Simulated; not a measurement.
# I on Au(100): change of the work function

Aim: the work function of Au(100) at several coverages of I (hollow site), and the dipole that each adsorbate carries.

Program: an electronic-structure code. Level of theory: plane-wave DFT, PBE-D3(BJ), built-in PAW, in the first sound run; inputs show where later runs differ. Results are calculated unless marked as measured.

## 1. Set-up

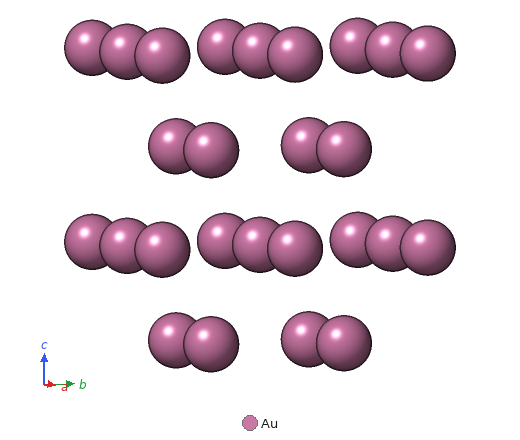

The starting structure, seen from the side, with the c axis up (gold pink). 2×2×1 cells are drawn. Some periodic images of atoms are drawn too.

The cell holds 4 atoms: 4 Au. Cell: a = 2.885 Å, b = 2.885 Å, c = 24.120 Å, α = 90.0°, β = 90.0°, γ = 90.0°. Vacuum lies along c.

## 2. The clean slab

The bare slab comes first, as the zero from which every change is counted. The two lowest layers are held at bulk places and the upper ones relax. The dipole correction removes the false field that a one-sided slab makes across the periodic vacuum, so each face gets a flat vacuum level of its own.

input.yaml

```yaml
crystal:
  lattice:
    - [2.8849956672, 0.0, 0.0]
    - [0.0, 2.8849956672, 0.0]
    - [0.0, 0.0, 24.12]
  atoms:
    - { symbol: Au, position: [0.5, 0.5, 0.3731343284] }
    - { symbol: Au, position: [0.0, 0.0, 0.4577114428] }
    - { symbol: Au, position: [0.5, 0.5, 0.5422885572] }
    - { symbol: Au, position: [0.0, 0.0, 0.6268656716] }
kpoints:
  mp_grid: { grid: [10, 10, 1] }
hamiltonian:
  xc: pbe
  dispersion: d3bj
scf:
  occupations: { method: fermi_dirac, width: 0.1 }
  convergence: { dr2_threshold: 1.0e-08 }
efield:
  axis: 3
  dipole_correction: true
  ramp_position: 0.97
  ramp_width: 0.06
relax:
  f_tol: 0.02
  max_steps: 60
  constraints: [{ sites: [0, 1] }]
output:
  write_potential: true
  write_density: true
  volumetric_format: npy
```

The run is started by

```console
$ dft run input.yaml --threads 8 --pin off --max-ram 12288MiB --backend cpu --events-out ev --progress --plain --runs-dir out
```

Numbers of over 12 decimals in the logs are rounded to 6 here.

Output:

```text
Engine: dft, x86_64-unknown-linux-gnu
Pseudopotentials: kind: paw
Pseudopotential: Au, paw, valence charge 19, recommended cutoff 420 eV (normal), Au.paw
Functional definition: PBE
  parameter kappa = 0.804
  parameter beta = 0.066725
  exchange = pbe_x(kappa = kappa, mu = beta*pi^2/3)
  correlation = pbe_c(beta = beta)
Crystal: 4 atoms, lattice volume = 200.756 Å³
Basis set: ecut = 420 eV, 3901 PW (Γ), exchange–correlation on 40×40×324 points (8 copies of the dense FFT grid, shifted against one another)
Bands: 46, of which v1, the nominal top of the filled ones, is band 38 counted from 1 (37 counted from 0)
Symmetry: 8 space group operations
k-points: 21 of 100
Non-local potential: Au, projectors of the file, l = 0: 3, l = 1: 2, l = 2: 2, l = 3: 1
PAW form: soft (Blöchl's): semilocal exchange-correlation on the pseudo side does not see the compensation charge
PAW one-centre angular grid: Au, 590 points (default); XC on 64 Gauss nodes
Initial density: superposition of atomic densities (neutral atoms: chi_scale 0, normalization atom), corrected by the library's trained network
Initial wavefunctions: pseudopotential atomic-orbital guess
Functional: x = pbe(κ = 0.804, μ = 0.219515), c = pbe(β = 0.066725)
SCF iter   1: F=—  HF=-52598.308368 eV  |F-HF|=—  |Δ(HF+E_count)|=         —  Δρ=3.01e-3  dr2=2.11e-1  ethr=1.77e-3  p=0.000 e·Å  D=3.85e-13 V/Å  ΔV_dip=-0.00 eV  dr2_dipole=3.71e-8  V_vac-E_F(+/−)=4.70/4.70 eV  ⟨swp⟩=8.4  Hψ=4287  notcnv=0  defer=5
efield: sawtooth ramp at fractional position 0.9700 (set: `efield.ramp_position`, or a place that a band, a saddle search or an elastic batch's reference lends), width 0.0600; the density the first Hamiltonian is built on has a dipole p = 0.000 e·Å; the dipole correction subtracts the counter field D = 3.85e-13 V/Å, which shifts the + side's vacuum level by -0.00 eV against the − side's; the planar-averaged density in the ramp window peaks in size at 5.1e-6 e/Å³
preconditioner: auto → LDOS  [metal: Δε(μ)=0.207 eV  Ē_g=8.805 eV  σ=0.100 eV  W_gap=0.47  n_scr=44 (ndim 8)  ℏωp=17.4 eV  f_vac=0.605  D(μ)=1.37/eV (n_scr^D=8)  β→1.0]
SCF iter   2: F=—  HF=-52598.303090 eV  |F-HF|=—  |Δ(HF+E_count)|=   5.28e-3  Δρ=2.09e-3  dr2=3.57e-2  ethr=2.78e-4  p=-0.000 e·Å  D=-1.44e-5 V/Å  ΔV_dip=0.00 eV  dr2_dipole=5.87e-8  V_vac-E_F(+/−)=5.09/5.09 eV  ⟨swp⟩=2.2  Hψ=1577  notcnv=0  defer=32
SCF iter   3: F=—  HF=-52598.298966 eV  |F-HF|=—  |Δ(HF+E_count)|=   4.12e-3  Δρ=5.81e-4  dr2=1.22e-3  ethr=4.69e-5  p=-0.000 e·Å  D=-6.77e-6 V/Å  ΔV_dip=0.00 eV  dr2_dipole=5.90e-9  V_vac-E_F(+/−)=5.01/5.01 eV  ⟨swp⟩=2.0  Hψ=1391  notcnv=0  defer=32
SCF iter   4: F=—  HF=-52598.298889 eV  |F-HF|=—  |Δ(HF+E_count)|=   7.67e-5  Δρ=1.90e-4  dr2=1.25e-4  ethr=1.61e-6  p=-0.000 e·Å  D=-3.69e-6 V/Å  ΔV_dip=0.00 eV  dr2_dipole=1.13e-9  V_vac-E_F(+/−)=5.03/5.03 eV  ⟨swp⟩=3.0  Hψ=1942  notcnv=0  defer=32
SCF iter   5: F=—  HF=-52598.298876 eV  |F-HF|=—  |Δ(HF+E_count)|=   1.25e-5  Δρ=4.07e-5  dr2=4.53e-6  ethr=1.65e-7  p=-0.000 e·Å  D=-1.02e-6 V/Å  ΔV_dip=0.00 eV  dr2_dipole=3.16e-10  V_vac-E_F(+/−)=5.03/5.03 eV  ⟨swp⟩=2.1  Hψ=1436  notcnv=0  defer=32
SCF iter   6: F=—  HF=-52598.298854 eV  |F-HF|=—  |Δ(HF+E_count)|=   2.21e-5  Δρ=1.72e-5  dr2=8.51e-7  ethr=5.97e-9  p=-0.000 e·Å  D=-2.91e-7 V/Å  ΔV_dip=0.00 eV  dr2_dipole=7.74e-11  V_vac-E_F(+/−)=5.04/5.04 eV  ⟨swp⟩=3.2  Hψ=1978  notcnv=0  defer=30
SCF iter   7: F=—  HF=-52598.298854 eV  |F-HF|=—  |Δ(HF+E_count)|=   1.41e-7  Δρ=4.93e-6  dr2=3.68e-8  ethr=1.12e-9  p=-0.000 e·Å  D=-2.04e-8 V/Å  ΔV_dip=0.00 eV  dr2_dipole=1.10e-11  V_vac-E_F(+/−)=5.04/5.04 eV  ⟨swp⟩=2.0  Hψ=1396  notcnv=0  defer=30
SCF iter   8: F=-52598.298855 eV  HF=-52598.298855 eV  |F-HF|=1.81e-8  |Δ(HF+E_count)|=   6.28e-8  Δρ=1.29e-6  dr2=4.15e-9  ethr=1.32e-11  p=0.000 e·Å  D=6.34e-8 V/Å  ΔV_dip=-0.00 eV  dr2_dipole=3.84e-13  V_vac-E_F(+/−)=5.04/5.04 eV  ⟨swp⟩=10.1  Hψ=6763  notcnv=0
SCF 1 converged in 8 iterations: F = -52598.298855 eV  dr2 = 4.15e-9
  greatest PAW one-centre occupation: 1.000 electrons in one spin orbital (limit 2), on the Au atom at site 2 (counted from 0), in its partial waves of l = 0
relax step   1: F+E_penalty+E_count = -52598.29885452 eV  Δ(F+E_penalty+E_count) = +0.000e0 eV  max|allowed force component| = 1.694e-1 eV/Å  Δτ_max = 0.0000 Å  (8 SCF iters, accepted)
Initial density: handed on by an earlier stage of this run
Initial wavefunctions: those handed on with the density
iter 1 solved again at ethr=7.55e-5 eV; its pass at ethr=3.10e-3 eV (dr2=5.74e-2 eV) is discarded
SCF iter   1: F=—  HF=-52598.310765 eV  |F-HF|=—  |Δ(HF+E_count)|=         —  Δρ=5.14e-3  dr2=5.49e-2  ethr=7.55e-5  p=0.000 e·Å  D=2.65e-6 V/Å  ΔV_dip=-0.00 eV  dr2_dipole=3.54e-4  V_vac-E_F(+/−)=5.06/5.06 eV  ⟨swp⟩=1.9  Hψ=4160  notcnv=0  defer=29
efield: sawtooth ramp at fractional position 0.9700 (set: `efield.ramp_position`, or a place that a band, a saddle search or an elastic batch's reference lends), width 0.0600; the density the first Hamiltonian is built on has a dipole p = 0.000 e·Å; the dipole correction subtracts the counter field D = 2.65e-6 V/Å, which shifts the + side's vacuum level by -0.00 eV against the − side's; the planar-averaged density in the ramp window peaks in size at 5.7e-6 e/Å³
preconditioner: auto → LDOS  [metal: Δε(μ)=0.133 eV  Ē_g=8.802 eV  σ=0.100 eV  W_gap=0.32  n_scr=44 (ndim 8)  ℏωp=17.4 eV  f_vac=0.599  D(μ)=1.50/eV (n_scr^D=8)  β→1.0]
SCF iter   2: F=—  HF=-52598.311973 eV  |F-HF|=—  |Δ(HF+E_count)|=   1.21e-3  Δρ=3.72e-3  dr2=7.26e-2  ethr=7.22e-5  p=0.005 e·Å  D=4.24e-3 V/Å  ΔV_dip=-0.10 eV  dr2_dipole=8.65e-3  V_vac-E_F(+/−)=4.94/5.04 eV  ⟨swp⟩=2.1  Hψ=1697  notcnv=0  defer=29
SCF iter   3: F=—  HF=-52598.296769 eV  |F-HF|=—  |Δ(HF+E_count)|=   1.52e-2  Δρ=6.61e-4  dr2=1.63e-3  ethr=7.22e-5  p=-0.001 e·Å  D=-6.94e-4 V/Å  ΔV_dip=0.02 eV  dr2_dipole=3.22e-4  V_vac-E_F(+/−)=5.06/5.05 eV  ⟨swp⟩=2.0  Hψ=1572  notcnv=0  defer=29
SCF iter   4: F=—  HF=-52598.296695 eV  |F-HF|=—  |Δ(HF+E_count)|=   7.38e-5  Δρ=3.45e-4  dr2=5.08e-4  ethr=2.15e-6  p=-0.001 e·Å  D=-8.16e-4 V/Å  ΔV_dip=0.02 eV  dr2_dipole=6.74e-5  V_vac-E_F(+/−)=5.07/5.05 eV  ⟨swp⟩=2.5  Hψ=1632  notcnv=0  defer=29
SCF iter   5: F=—  HF=-52598.296591 eV  |F-HF|=—  |Δ(HF+E_count)|=   1.04e-4  Δρ=4.99e-5  dr2=1.27e-5  ethr=6.68e-7  p=-0.002 e·Å  D=-1.55e-3 V/Å  ΔV_dip=0.04 eV  dr2_dipole=2.02e-6  V_vac-E_F(+/−)=5.08/5.05 eV  ⟨swp⟩=2.0  Hψ=1431  notcnv=0  defer=29
SCF iter   6: F=—  HF=-52598.296577 eV  |F-HF|=—  |Δ(HF+E_count)|=   1.46e-5  Δρ=1.82e-5  dr2=9.91e-7  ethr=1.67e-8  p=-0.002 e·Å  D=-1.60e-3 V/Å  ΔV_dip=0.04 eV  dr2_dipole=2.38e-7  V_vac-E_F(+/−)=5.08/5.04 eV  ⟨swp⟩=3.1  Hψ=1752  notcnv=0  defer=29
SCF iter   7: F=—  HF=-52598.296580 eV  |F-HF|=—  |Δ(HF+E_count)|=   3.55e-6  Δρ=4.63e-6  dr2=3.42e-8  ethr=1.30e-9  p=-0.002 e·Å  D=-1.64e-3 V/Å  ΔV_dip=0.04 eV  dr2_dipole=2.12e-9  V_vac-E_F(+/−)=5.08/5.04 eV  ⟨swp⟩=2.0  Hψ=1411  notcnv=0  defer=31
SCF iter   8: F=-52598.296580 eV  HF=-52598.296580 eV  |F-HF|=1.10e-8  |Δ(HF+E_count)|=   7.03e-8  Δρ=1.28e-6  dr2=3.21e-9  ethr=1.32e-11  p=-0.002 e·Å  D=-1.65e-3 V/Å  ΔV_dip=0.04 eV  dr2_dipole=4.25e-11  V_vac-E_F(+/−)=5.08/5.04 eV  ⟨swp⟩=10.3  Hψ=6844  notcnv=0
SCF 2 converged in 8 iterations: F = -52598.296580 eV  dr2 = 3.21e-9
relax step   2: F+E_penalty+E_count = -52598.29658031 eV  Δ(F+E_penalty+E_count) = +2.274e-3 eV  max|allowed force component| = 1.288e-1 eV/Å  Δτ_max = 0.1828 Å  (8 SCF iters, rejected (line search))
SCF iter   1: F=—  HF=-52598.311190 eV  |F-HF|=—  |Δ(HF+E_count)|=         —  Δρ=2.90e-3  dr2=1.93e-2  ethr=2.25e-4  p=-0.002 e·Å  D=-1.65e-3 V/Å  ΔV_dip=0.04 eV  dr2_dipole=6.35e-5  V_vac-E_F(+/−)=5.07/5.03 eV  ⟨swp⟩=5.0  Hψ=2801  notcnv=0  defer=28
efield: sawtooth ramp at fractional position 0.9700 (set: `efield.ramp_position`, or a place that a band, a saddle search or an elastic batch's reference lends), width 0.0600; the density the first Hamiltonian is built on has a dipole p = -0.002 e·Å; the dipole correction subtracts the counter field D = -1.65e-3 V/Å, which shifts the + side's vacuum level by +0.04 eV against the − side's; the planar-averaged density in the ramp window peaks in size at 1.3e-5 e/Å³
preconditioner: auto → LDOS  [metal: Δε(μ)=0.164 eV  Ē_g=8.858 eV  σ=0.100 eV  W_gap=0.39  n_scr=44 (ndim 8)  ℏωp=17.4 eV  f_vac=0.602  D(μ)=1.45/eV (n_scr^D=8)  β→1.0]
SCF iter   2: F=—  HF=-52598.312901 eV  |F-HF|=—  |Δ(HF+E_count)|=   1.71e-3  Δρ=2.42e-3  dr2=2.66e-2  ethr=2.54e-5  p=-0.005 e·Å  D=-4.15e-3 V/Å  ΔV_dip=0.10 eV  dr2_dipole=1.45e-3  V_vac-E_F(+/−)=5.15/5.05 eV  ⟨swp⟩=2.5  Hψ=2018  notcnv=0  defer=31
SCF iter   3: F=—  HF=-52598.307044 eV  |F-HF|=—  |Δ(HF+E_count)|=   5.86e-3  Δρ=4.37e-4  dr2=3.61e-4  ethr=2.54e-5  p=-0.001 e·Å  D=-1.09e-3 V/Å  ΔV_dip=0.03 eV  dr2_dipole=1.22e-5  V_vac-E_F(+/−)=5.07/5.04 eV  ⟨swp⟩=2.0  Hψ=1537  notcnv=0  defer=31
SCF iter   4: F=—  HF=-52598.306970 eV  |F-HF|=—  |Δ(HF+E_count)|=   7.44e-5  Δρ=1.48e-4  dr2=6.75e-5  ethr=4.75e-7  p=-0.001 e·Å  D=-1.10e-3 V/Å  ΔV_dip=0.03 eV  dr2_dipole=1.76e-6  V_vac-E_F(+/−)=5.07/5.04 eV  ⟨swp⟩=3.0  Hψ=1864  notcnv=0  defer=31
SCF iter   5: F=—  HF=-52598.306926 eV  |F-HF|=—  |Δ(HF+E_count)|=   4.43e-5  Δρ=4.78e-5  dr2=7.07e-6  ethr=8.88e-8  p=-0.001 e·Å  D=-9.30e-4 V/Å  ΔV_dip=0.02 eV  dr2_dipole=6.14e-7  V_vac-E_F(+/−)=5.06/5.04 eV  ⟨swp⟩=2.0  Hψ=1300  notcnv=0  defer=31
SCF iter   6: F=—  HF=-52598.306926 eV  |F-HF|=—  |Δ(HF+E_count)|=   1.46e-7  Δρ=9.36e-6  dr2=5.31e-7  ethr=9.30e-9  p=-0.001 e·Å  D=-8.65e-4 V/Å  ΔV_dip=0.02 eV  dr2_dipole=1.52e-7  V_vac-E_F(+/−)=5.06/5.04 eV  ⟨swp⟩=2.0  Hψ=1459  notcnv=0  defer=31
SCF iter   7: F=—  HF=-52598.306926 eV  |F-HF|=—  |Δ(HF+E_count)|=   6.46e-8  Δρ=2.85e-6  dr2=3.63e-8  ethr=6.99e-10  p=-0.001 e·Å  D=-8.37e-4 V/Å  ΔV_dip=0.02 eV  dr2_dipole=8.97e-9  V_vac-E_F(+/−)=5.06/5.04 eV  ⟨swp⟩=2.0  Hψ=1389  notcnv=0  defer=31
SCF iter   8: F=-52598.306926 eV  HF=-52598.306926 eV  |F-HF|=3.73e-9  |Δ(HF+E_count)|=   2.14e-8  Δρ=9.07e-7  dr2=2.04e-9  ethr=1.32e-11  p=-0.001 e·Å  D=-8.31e-4 V/Å  ΔV_dip=0.02 eV  dr2_dipole=9.00e-11  V_vac-E_F(+/−)=5.06/5.04 eV  ⟨swp⟩=10.0  Hψ=6722  notcnv=0
SCF 3 converged in 8 iterations: F = -52598.306926 eV  dr2 = 2.04e-9
relax step   3: F+E_penalty+E_count = -52598.30692589 eV  Δ(F+E_penalty+E_count) = -8.071e-3 eV  max|allowed force component| = 4.552e-3 eV/Å  Δτ_max = 0.0834 Å  (8 SCF iters, accepted)
NSCF: frozen V_eff on 21 k-points
the band table was solved once a step of the walk had ended and its energy, with any forces and stress, was formed, with the checks that follow a solve (5416 applications of the Hamiltonian). They found nothing against the state; the energy, forces and stress were not computed again (output.eigenvalues in the input reference)
WARN: The output density's exchange-correlation potential varies sharply where the density is thin. Do not read a vacuum level from v_tot or v_xc, or from such a field of the output density. On a cell that repeats whose density bears no net charge and no dipole along the vacuum's axis use v_es (v_loc + v_h of the components); under efield.dipole_correction with no amplitude use v_es + v_field, which holds any externa [...]
SCF converged after 8 iterations
Free energy (F): -52598.306926 eV
Harris-Foulkes:  -52598.306926 eV  (|F-HF|=3.73e-9)
Internal energy: -52598.260615 eV  (E = F + TS)
E sigma→0 (E₀):  -52598.283770 eV
Entropy (-TS):   -0.046311 eV (-11.578 meV/atom)
Fermi energy:    3.643658 eV
Dipole field:    D = -0.000819 V/Å  (p = -0.000908 e·Å, saw-weighted, corrected)
Work function:   Φ+ = 5.0617 eV   Φ− = 5.0420 eV
Levels:          The Fermi level and band energies are counted from a zero that moves with the ramp; work functions are not
--- Per-component energies (eV) ---
  E_band       = -2094.632601
  E_kinetic    = 2417.934872
  E_local      = -118209.102348  (includes V_loc(G=0)·N_el)
  E_nonlocal   = 297.802338
  E_hartree    = 57972.163084
  E_xc         = -909.830392
  E_vxc        = -1097.745868  (∫ρ·V_xc dr)
  E_paw        = -38827.718986  (= ΣΔE_a)
  E_vpaw       = -1447.858184  (= ΣTr[D̂ρ^β])
  E_aug_tail   = 0.005835  (compensation charges beyond the density's cutoff)
  E_efield     = 0.000000  (sawtooth field / dipole correction)
  E_vefield    = 0.001983  (∫n·V_field dr)
  E_ewald      = 44662.383612
  E_disp       = -1.898631  (pairwise vdW)
  E_smearing   = -0.046311  (= −TS)
  E_closure    = -0.000000  (closes the sum)
  Σ components = -52598.306926   (vs F -52598.306926, Δ=0.00e0)
--- Forces (eV/Å), atoms counted from 1 ---
  atom   1  Au    -0.00000000    -0.00000000    -0.16929068
  atom   2  Au     0.00000000    -0.00000000     0.16265486
  atom   3  Au     0.00000000    -0.00000000     0.00455208
  atom   4  Au     0.00000000    -0.00000000     0.00208659
  max |Σ_I F_I| component: 2.85e-6 eV/Å
--- Band table (eV; the first three rows and the last of 21) ---
  k-point 0: bands = [... 34 lower, 1.2481, 1.6645, 1.7648, 1.8570, 1.8570, 3.1317, 4.9020, 8.4732, ... 4 higher]
  k-point 1: bands = [... 34 lower, 1.4399, 1.5083, 1.6603, 1.6951, 1.9013, 3.5448, 5.4783, 8.6251, ... 4 higher]
  k-point 2: bands = [... 34 lower, 1.2940, 1.3265, 1.6642, 1.8599, 2.0353, 4.3941, 6.7187, 8.9827, ... 4 higher]
  k-point 20: bands = [... 34 lower, 2.4809, 2.5211, 5.8911, 5.8911, 8.2183, 8.2183, 8.8205, 8.8278, ... 4 higher]
--- Relaxed structure (3 steps of the walk, 2 accepted, 0 SCFs on fresh bases) ---
  F+E_penalty+E_count = -52598.30692589 eV   max|allowed force component| = 4.552e-3 eV/Å
  atoms:
    - { symbol: Au, position: [0.5, 0.5, 0.373134] }
    - { symbol: Au, position: [0.0, 0.0, 0.457711] }
    - { symbol: Au, position: [0.5, 0.5, 0.544114] }
    - { symbol: Au, position: [5.6176931463614984e-18, 0.0, 0.630324] }
```

Run time: 3.5 s. Hardware: 8 threads of Intel Xeon 6975P-C (Granite Rapids), shared host; peak memory 0.79 GiB.

The steps of the relaxation:

```csv
step,energy less that of the first step (eV),largest force component (eV/Å)
1,0.0000,0.1694
2,0.0023,0.1288
3,-0.0081,0.0046
```

Relaxation step 2 was tried and not accepted.

The run keeps the 8 symmetry operations that it works with, so distortions that break them were not tested.

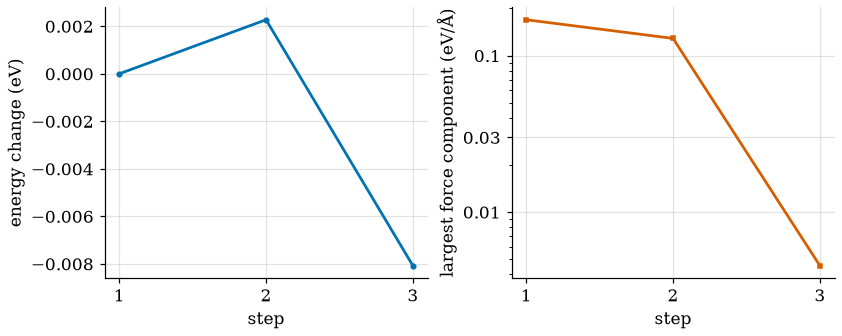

Energy and largest force along the relaxation.

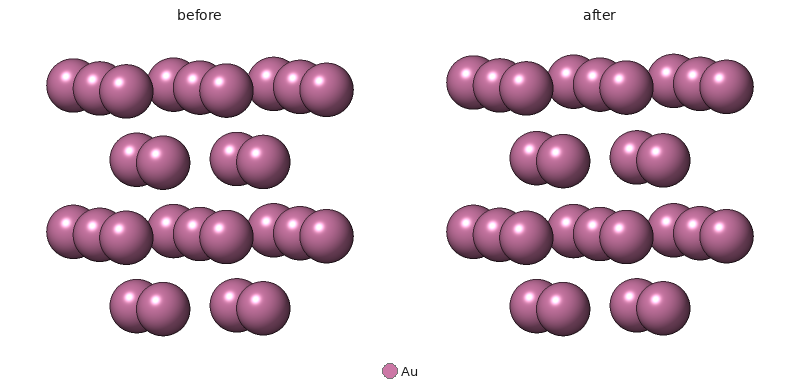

The structure before and after the relaxation, drawn at the same scale.

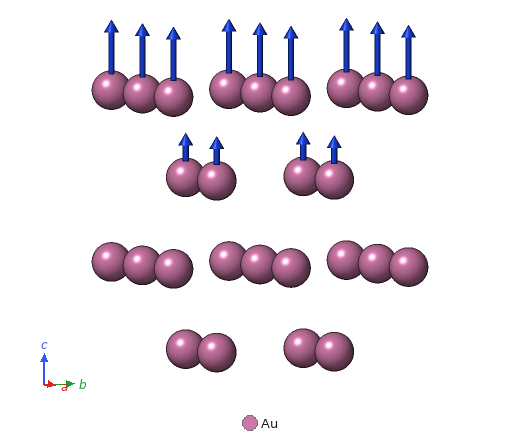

Displacements in the relaxation, exaggerated; the longest in the cell stands for 0.08 Å. 2×2×1 cells are drawn. Some periodic images of atoms are drawn too.

The atoms that moved most (Å):

```csv
atom,dx,dy,dz,length
Au4,0.000,0.000,0.083,0.083
Au3,0.000,0.000,0.044,0.044
```

Final coordinates:

```xyz
4
Lattice="2.8850 0.0000 0.0000 0.0000 2.8850 0.0000 0.0000 0.0000 24.1200" Properties=species:S:1:pos:R:3
Au    1.4425    1.4425    9.0000
Au    0.0000    0.0000   11.0400
Au    1.4425    1.4425   13.1240
Au    0.0000    0.0000   15.2034
```

Numbers from this step:

```
energy at zero smearing   : -52598.2838 eV
work function, upper face : 5.062 eV
dipole along the normal   : -9.08e-4 e·Å
```

Running mean over 2.04 Å of the planar mean; the ramp of the sawtooth is left out. The electron's electrostatic potential energy less the Fermi level by z:

```csv
z (Å),electron's electrostatic potential energy less the Fermi level (eV)
3,5.04
4,5.04
5,5.04
6,5.00
7,4.39
8,-2.01
9,-8.00
10,-8.58
11,-8.69
12,-8.36
13,-8.61
14,-8.25
15,-8.11
16,-3.81
17,3.85
18,4.99
19,5.06
20,5.06
21,5.06
```

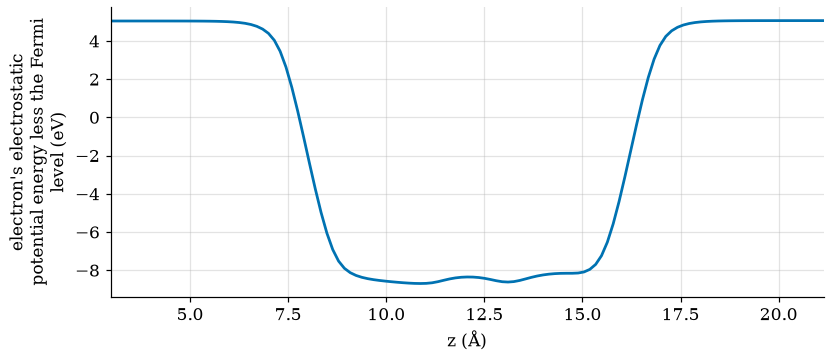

Electron's electrostatic potential energy less the Fermi level, plotted against z.

The relaxation took 3 steps and lowered the energy by 0.0081 eV; the largest force on the free atoms ends at 0.0046 eV/Å.

The work function of the upper face is 5.06 eV.

[end of part 1 of 6]

[Logs are printed without paths, hosts, clocks, repeated set-up lines and the standing remarks that a program may print on its own settings, such as how far it seeks lower states.]

[Hosts, paths, dates, database ids (printed as entryN), source tags and the programs' standing remarks are cut or masked in the printed files.]

[Maps of the electrostatic potential energy from the program leave out the sawtooth potential of an applied field or a dipole correction, so their vacuum need not be flat; planar profiles and work functions include it.]
